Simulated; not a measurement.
# Bands of SiS₂ along high-symmetry lines

A single layer of SiS₂ with a hexagonal cell, 2.6 Å from its lowest to its highest nuclei, with a = 3.301 Å in the plane. The plot shows bands calculated with the PBE functional and spin–orbit coupling (a plane-wave cutoff of 420 eV and 9 × 9 × 1 k-points). Dots are the computed points. Zero is the top of the valence band.

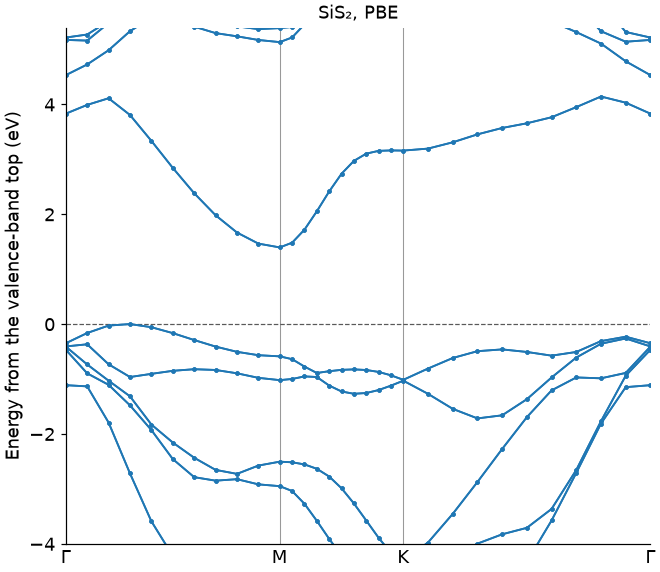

On the lines shown, the highest filled state is between Γ and M (about 30 % of the way from Γ), the lowest empty one at M. The gap between them is 1.40 eV and indirect; the smallest vertical gap is 1.98 eV, at M. Gaps from PBE tend to fall short of measured ones, often by a third or more.

| point | highest filled (eV) | lowest empty (eV) | difference (eV) |
| --- | --- | --- | --- |
| Γ | −0.35 | 3.83 | 4.18 |
| M | −0.59 | 1.40 | 1.98 |
| K | −1.02 | 3.16 | 4.17 |

The run (SCF and bands, PBE, spin-orbit, SiS2, 3 atoms, k-mesh 9×9×1, cutoff 420 eV) took 15 s on 4 threads of Arm Neoverse V1, shared host.
